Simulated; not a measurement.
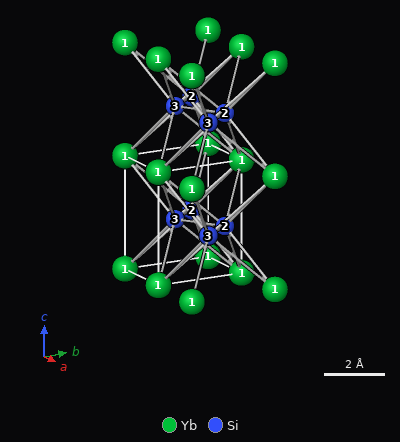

**Figure 1.** The structure as given in the input (ball-and-stick view of the cell of the calculation, repeated 2 × 1 × 2, seen slightly off an axis; atoms are numbered from 1 in the order of the input). Near neighbours in the crystal (not all of them lie inside the picture): Yb has 12 Si at 3.00 Å; Si has 3 Si at 2.31 Å and 6 Yb at 3.00 Å.

YbSi₂: single-point calculation

- system: YbSi₂ (P6/mmm, 3 atoms in the cell)
- method: DFT, PBEsol, paw_fr, spin-orbit coupling

The structure was built on a prototype by a generator; it need not be a known phase. Figures and captions count atoms from 1; the log counts them from 0 in places.

What the program printed:
```
Engine: dft, aarch64-unknown-linux-gnu
Pseudopotentials: kind: paw_fr
Pseudopotential: Yb, paw_fr, valence charge 24, recommended cutoff 420 eV (normal), Yb.paw#standard-fr
Pseudopotential: Si, paw_fr, valence charge 4, recommended cutoff 420 eV (normal), Si.paw#standard-fr
Functional definition: PBEsol
  exchange = pbesol_x
  correlation = pbesol_c
non-collinear run that drives no moment, with spin-orbit: no starting moment large enough to seed its density (crystal.atoms[].spin), no starting occupations that ask for one, no magnetisation constraint and no magnetic field, so the semilocal B_xc is pinned to zero
Crystal: 3 atoms, lattice volume = 52.908 Å³
Basis set: ecut = 420 eV, 1021 PW (Γ), exchange–correlation on 54×54×54 points (8 copies of the dense FFT grid, shifted against one another)
Bands: 40, of which v1, the nominal top of the filled ones, is band 32 counted from 1 (31 counted from 0)
Symmetry: 24 space group operations + 24 with time reversal
Magnetic group: BNS 191.234 (UNI 1464), of the structure as read, at distance tolerance 3.8e-5 Å
k-points: 133 of 1728
Projection manifold: j_resolved (fully-relativistic pseudo-atomic orbitals)
Non-local potential: Yb, projectors of the file, l = 0: 3, l = 1: 4, l = 2: 4, l = 3: 6
Non-local potential: Si, projectors of the file, l = 0: 2, l = 1: 4, l = 2: 4
PAW form: soft (Blöchl's): semilocal exchange-correlation on the pseudo side does not see the compensation charge
PAW frozen core: Yb, regenerated for the run's functional, and the local potential with it (the file was generated under x = pbe(κ = 0.804, μ = 0.2195149727645171), c = pbe(β = 0.06672455060314922))
PAW frozen core: Si, regenerated for the run's functional, and the local potential with it (the file was generated under x = pbe(κ = 0.804, μ = 0.2195149727645171), c = pbe(β = 0.06672455060314922))
PAW one-centre angular grid: Yb, 590 points (default); XC on 64 Gauss nodes
PAW one-centre angular grid: Si, 110 points (default); XC on 64 Gauss nodes
Initial density: superposition of atomic densities (chi_scale 0.1, normalization cell)
Initial wavefunctions: pseudopotential atomic-orbital guess
Functional: x = pbesol(κ = 0.804, μ = 0.12345679012345678), c = pbesol(β = 0.046)
SCF iter   1: F=—  HF=-14938.671587 eV  |F-HF|=—  |Δ(HF+E_count)|=         —  Δρ=2.80e-1  dr2=4.08e1  dr2_m=0.00e0 (ungated)  ethr=3.10e-3  |M|=0.00e0 ∫|m|=0.00e0 μB  |m|>n=0.0e0 m-floor=0.0e0 τ_xc=0.0e0  β_m=0.30  ⟨swp⟩=7.6  Hψ=15173  notcnv=0
preconditioner: auto → Kerker (q_TF=auto, 2.509 Å⁻¹)  [metal: Δε(μ)=0.002 eV  Ē_g=7.612 eV  σ=0.100 eV  W_gap=0.01  n_scr=20 (ndim 8)  ℏωp=27.0 eV  f_vac=0.000  D(μ)=12.50/eV (n_scr^D=252)]
spin=Noncollinear: Kerker preconditioning applied to the charge; magnetization (m_x, m_y, m_z) channels mix plain (no charge-response kernel on spin).
SCF iter   2: F=—  HF=-14946.397931 eV  |F-HF|=—  |Δ(HF+E_count)|=    7.73e0  Δρ=1.82e-1  dr2=1.34e1  dr2_m=0.00e0 (ungated)  ethr=3.10e-3  |M|=0.00e0 ∫|m|=0.00e0 μB  |m|>n=0.0e0 m-floor=0.0e0 τ_xc=0.0e0  β_m=0.23  ⟨swp⟩=4.3  Hψ=8296  notcnv=0  defer=198
SCF iter   3: F=—  HF=-14938.534883 eV  |F-HF|=—  |Δ(HF+E_count)|=    7.86e0  Δρ=1.12e-1  dr2=5.31e0  dr2_m=0.00e0 (ungated)  ethr=3.10e-3  |M|=0.00e0 ∫|m|=0.00e0 μB  |m|>n=0.0e0 m-floor=0.0e0 τ_xc=0.0e0  β_m=0.59  ⟨swp⟩=4.2  Hψ=8714  notcnv=0  defer=350
SCF iter   4: F=—  HF=-14936.951987 eV  |F-HF|=—  |Δ(HF+E_count)|=    1.58e0  Δρ=5.83e-2  dr2=1.78e0  dr2_m=0.00e0 (ungated)  ethr=3.10e-3  |M|=0.00e0 ∫|m|=0.00e0 μB  |m|>n=0.0e0 m-floor=0.0e0 τ_xc=0.0e0  β_m=0.67  ⟨swp⟩=5.5  Hψ=7866  notcnv=0  defer=348
SCF iter   5: F=—  HF=-14936.983205 eV  |F-HF|=—  |Δ(HF+E_count)|=   3.12e-2  Δρ=5.18e-2  dr2=1.27e0  dr2_m=0.00e0 (ungated)  ethr=3.10e-3  |M|=0.00e0 ∫|m|=0.00e0 μB  |m|>n=0.0e0 m-floor=0.0e0 τ_xc=0.0e0  β_m=0.62  ⟨swp⟩=3.1  Hψ=4939  notcnv=0  defer=298
SCF iter   6: F=—  HF=-14936.971749 eV  |F-HF|=—  |Δ(HF+E_count)|=   1.15e-2  Δρ=4.95e-2  dr2=1.18e0  dr2_m=0.00e0 (ungated)  ethr=3.10e-3  |M|=0.00e0 ∫|m|=0.00e0 μB  |m|>n=0.0e0 m-floor=0.0e0 τ_xc=0.0e0  β_m=0.81  ⟨swp⟩=1.0  Hψ=3192  notcnv=0  defer=298
SCF iter   7: F=—  HF=-14936.897477 eV  |F-HF|=—  |Δ(HF+E_count)|=   7.43e-2  Δρ=3.50e-2  dr2=6.10e-1  dr2_m=0.00e0 (ungated)  ethr=3.10e-3  |M|=0.00e0 ∫|m|=0.00e0 μB  |m|>n=0.0e0 m-floor=0.0e0 τ_xc=0.0e0  β_m=0.43  ⟨swp⟩=1.2  Hψ=2523  notcnv=0  defer=298
SCF iter   8: F=—  HF=-14936.848196 eV  |F-HF|=—  |Δ(HF+E_count)|=   4.93e-2  Δρ=1.44e-2  dr2=1.07e-1  dr2_m=0.00e0 (ungated)  ethr=1.91e-3  |M|=0.00e0 ∫|m|=0.00e0 μB  |m|>n=0.0e0 m-floor=0.0e0 τ_xc=0.0e0  β_m=0.22  ⟨swp⟩=1.8  Hψ=3339  notcnv=0  defer=338
SCF iter   9: F=—  HF=-14936.840794 eV  |F-HF|=—  |Δ(HF+E_count)|=   7.40e-3  Δρ=4.36e-3  dr2=1.08e-2  dr2_m=0.00e0 (ungated)  ethr=3.35e-4  |M|=0.00e0 ∫|m|=0.00e0 μB  |m|>n=0.0e0 m-floor=0.0e0 τ_xc=0.0e0  β_m=0.22  ⟨swp⟩=1.3  Hψ=2536  notcnv=0  defer=344
SCF iter  10: F=—  HF=-14936.840375 eV  |F-HF|=—  |Δ(HF+E_count)|=   4.18e-4  Δρ=6.78e-4  dr2=3.26e-4  dr2_m=0.00e0 (ungated)  ethr=3.38e-5  |M|=0.00e0 ∫|m|=0.00e0 μB  |m|>n=0.0e0 m-floor=0.0e0 τ_xc=0.0e0  β_m=0.50  ⟨swp⟩=1.5  Hψ=3177  notcnv=0  defer=344
SCF iter  11: F=—  HF=-14936.840408 eV  |F-HF|=—  |Δ(HF+E_count)|=   3.28e-5  Δρ=4.97e-4  dr2=8.59e-5  dr2_m=0.00e0 (ungated)  ethr=1.02e-6  |M|=0.00e0 ∫|m|=0.00e0 μB  |m|>n=0.0e0 m-floor=0.0e0 τ_xc=0.0e0  β_m=0.75  ⟨swp⟩=1.8  Hψ=3950  notcnv=0  defer=344
SCF iter  12: F=—  HF=-14936.840476 eV  |F-HF|=—  |Δ(HF+E_count)|=   6.78e-5  Δρ=8.40e-4  dr2=3.18e-4  dr2_m=0.00e0 (ungated)  ethr=2.69e-7  |M|=0.00e0 ∫|m|=0.00e0 μB  |m|>n=0.0e0 m-floor=0.0e0 τ_xc=0.0e0  β_m=0.48  ⟨swp⟩=2.1  Hψ=4579  notcnv=0  defer=344  recentre
SCF iter  13: F=—  HF=-14936.840436 eV  |F-HF|=—  |Δ(HF+E_count)|=   3.96e-5  Δρ=1.33e-4  dr2=1.18e-5  dr2_m=0.00e0 (ungated)  ethr=2.69e-7  |M|=0.00e0 ∫|m|=0.00e0 μB  |m|>n=0.0e0 m-floor=0.0e0 τ_xc=0.0e0  β_m=0.57  ⟨swp⟩=2.0  Hψ=3545  notcnv=0  defer=344
SCF iter  14: F=—  HF=-14936.840436 eV  |F-HF|=—  |Δ(HF+E_count)|=   5.09e-7  Δρ=2.80e-5  dr2=4.02e-7  dr2_m=0.00e0 (ungated)  ethr=3.67e-8  |M|=0.00e0 ∫|m|=0.00e0 μB  |m|>n=0.0e0 m-floor=0.0e0 τ_xc=0.0e0  β_m=0.78  ⟨swp⟩=1.1  Hψ=2530  notcnv=0  defer=344
SCF iter  15: F=—  HF=-14936.840436 eV  |F-HF|=—  |Δ(HF+E_count)|=   1.24e-8  Δρ=3.29e-5  dr2=5.43e-7  dr2_m=0.00e0 (ungated)  ethr=3.13e-10  |M|=0.00e0 ∫|m|=0.00e0 μB  |m|>n=0.0e0 m-floor=0.0e0 τ_xc=0.0e0  β_m=0.78  ⟨swp⟩=13.6  Hψ=15962  notcnv=0
SCF iter  16: F=-14936.840435 eV  HF=-14936.840436 eV  |F-HF|=4.23e-8  |Δ(HF+E_count)|=   2.80e-8  Δρ=1.04e-5  dr2=5.30e-8  dr2_m=0.00e0 (ungated)  ethr=3.13e-10  |M|=0.00e0 ∫|m|=0.00e0 μB  |m|>n=0.0e0 m-floor=0.0e0 τ_xc=0.0e0  ⟨swp⟩=3.8  Hψ=10820  notcnv=0
SCF 1 converged in 16 iterations: F = -14936.840435 eV  dr2 = 5.30e-8
  greatest PAW one-centre occupation: 0.997 electrons in one spin orbital (limit 2), on the Yb atom at site 0 (counted from 0), in its partial waves of l = 0
```

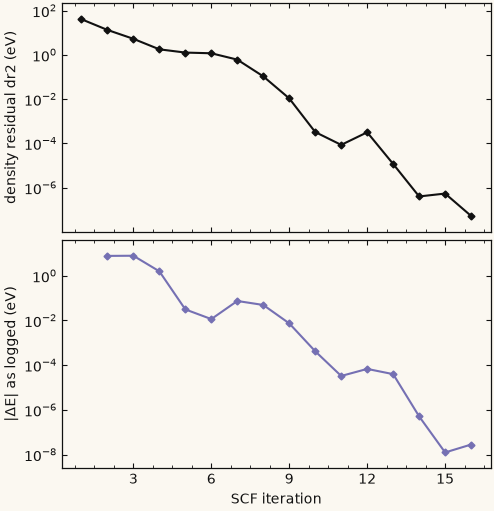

**Figure 2.** Convergence of the self-consistent field: density residual dr2 and size of the energy change against the SCF iteration. The residual comes down, with one marked jump up, by a factor of about 4, at step 12.

```
SCF converged after 16 iterations
Magnetization: |M| = 0.0000 μB,  M = (+0.0000, +0.0000, +0.0000) μB
Absolute magnetization: 0.0000 μB (∫|m|)
  site 0: m = (+0.0000, +0.0000, +0.0000) μB, |m| = 0.0000 μB  (R = 1.24 Å)
  site 1: m = (+0.0000, +0.0000, +0.0000) μB, |m| = 0.0000 μB  (R = 0.95 Å)
  site 2: m = (+0.0000, +0.0000, +0.0000) μB, |m| = 0.0000 μB  (R = 0.95 Å)
Free energy (F): -14936.840435 eV
Harris-Foulkes:  -14936.840436 eV  (|F-HF|=4.23e-8)
Internal energy: -14936.833523 eV  (E = F + TS)
E sigma→0 (E₀):  -14936.836979 eV
Entropy (-TS):   -0.006913 eV (-2.304 meV/atom)
Fermi energy:    13.108990 eV
--- Per-component energies (eV) ---
  E_band       = 103.363287
  E_kinetic    = 451.185044
  E_local      = -6405.215611  (includes V_loc(G=0)·N_el)
  E_nonlocal   = 584.652733
  E_hartree    = 2825.918797
  E_xc         = -278.780444
  E_vxc        = -306.169172  (∫ρ·V_xc dr)
  E_paw        = -8238.956550  (= ΣΔE_a)
  E_vpaw       = 127.049701  (= ΣTr[D̂ρ^β])
  E_aug_tail   = 0.000013  (compensation charges beyond the density's cutoff)
  E_ewald      = -3876.834192
  E_core_change = 1.196688  (= ΣΔE_core)
  E_smearing   = -0.006913  (= −TS)
  E_closure    = 0.000000  (closes the sum)
  Σ components = -14936.840435   (vs F -14936.840435, Δ=0.00e0)
--- Forces (eV/Å), atoms counted from 1 ---
  atom   1  Yb    -0.00000000     0.00000000     0.00000000
  atom   2  Si     0.00000000     0.00000000     0.00000000
  atom   3  Si    -0.00000000    -0.00000000     0.00000000
  max |Σ_I F_I| component: 9.25e-17 eV/Å
--- Stress (GPa, compression-positive) ---
       -0.150922       0.000000       0.000000
        0.000000      -0.150922       0.000000
        0.000000       0.000000      -0.593086
  P = ⅓ Tr σ = -0.2983 GPa (-2.983 kbar)
--- Band table (eV; the first three rows and the last of 133) ---
  k-point 0: bands = ["-38.4669", "-38.4669", "-15.2529", "-15.2529", "-9.0576", "-9.0576", "-9.0022", "-9.0022", "0.6387", "0.6387", "9.7224", "9.7224", "9.7256", "9.7256", "10.9274", "10.9274", "11.2119", "11.2119", "11.2893", "11.2893", "11.5157", "11.5157", "12.1072", "12.1072", "12.1872", "12.1872", "12.5369", "12.5369", "12.6879", "12.6879", "12.8399", "12.8399", "13.1733", "13.1733", "14.4315", "14.4315", "14.7121", "14.7121", "17.0874", "17.0874"]
  k-point 1: bands = ["-38.4666", "-38.4666", "-15.2549", "-15.2549", "-9.0702", "-9.0702", "-9.0004", "-9.0004", "0.7085", "0.7085", "9.7621", "9.7621", "9.7639", "9.7639", "10.4083", "10.4083", "11.2270", "11.2270", "11.2985", "11.2985", "11.3489", "11.3489", "12.1379", "12.1379", "12.4794", "12.4794", "12.5372", "12.5372", "12.6930", "12.6930", "13.1803", "13.1803", "13.1894", "13.1894", "14.1761", "14.1761", "14.4146", "14.4146", "17.4555", "17.4555"]
  k-point 2: bands = ["-38.4658", "-38.4658", "-15.2603", "-15.2603", "-9.1043", "-9.1043", "-8.9955", "-8.9955", "0.9079", "0.9079", "9.4126", "9.4126", "9.8722", "9.8722", "9.8758", "9.8758", "11.2663", "11.2663", "11.3147", "11.3147", "11.3283", "11.3283", "12.2296", "12.2296", "12.5376", "12.5376", "12.5485", "12.5485", "12.7097", "12.7097", "13.2045", "13.2045", "13.6680", "13.6680", "13.8474", "13.8474", "14.0725", "14.0725", "17.0037", "17.0037"]
  k-point 132: bands = ["-38.4582", "-38.4582", "-15.3083", "-15.3083", "-9.2205", "-9.2205", "-9.1089", "-9.1089", "4.1605", "4.1605", "4.1623", "4.1623", "8.1342", "8.1342", "10.1154", "10.1154", "10.3576", "10.3576", "11.3295", "11.3295", "11.3625", "11.3625", "11.3821", "11.3821", "12.6445", "12.6445", "12.7029", "12.7029", "12.7083", "12.7083", "12.7289", "12.7289", "14.2743", "14.2743", "16.4991", "16.4991", "16.5111", "16.5111", "17.6837", "17.6837"]
```

This output came from the following input.

Input:
```yaml
crystal:
  lattice:
    - [4.0029383172, 0.0, 0.0]
    - [-2.0014691586, 3.4666462725, 0.0]
    - [0.0, 0.0, 3.8127127796]
  atoms:
    - { symbol: Yb, position: [0.0, 0.0, 0.0] }
    - { symbol: Si, position: [0.3333333333, 0.6666666667, 0.5] }
    - { symbol: Si, position: [0.6666666667, 0.3333333333, 0.5] }
basis:
  ecutwfc: 420
kpoints:
  mp_grid: { grid: [12, 12, 12] }
hamiltonian:
  xc: pbesol
  pseudopotentials: { kind: paw_fr }
scf:
  occupations: { method: gaussian, width: 0.1 }
output:
  forces: true
  eigenvalues: true
  stress: true
magnetization:
  noncollinear: true
  spin_orbit: true
```

Run as:
```bash
dft run input.yaml --threads 2 --pin off --max-ram 5632MiB --backend cpu --events-out ev --progress --plain --runs-dir out
```

Summary:

| quantity | value |
| --- | --- |
| outcome | converged |
| space group (tolerance 0.01 Å) | P6/mmm (191) |
| electrons treated | 32 |
| free energy | −14936.8404 eV |
| Fermi energy | 13.109 eV |
| gap on the k-point mesh | none (metallic) |
| net moment of the cell | 0.00 μB |
| integrated absolute moment | 0.00 μB |
| pressure | −0.30 GPa |
| largest force (length of the vector) | under 0.001 eV/Å |
| hardware | 2 threads of Arm Neoverse V2, 24 GiB of memory available, shared host |
| wall time | 36 s (CPU time 72 s) |
| peak memory | 0.77 GiB |

Notes:

Settings chosen away from the usual ones: hamiltonian.pseudopotentials set to {"kind": "paw_fr"}; magnetization set to {"noncollinear": true, "spin_orbit": true}.
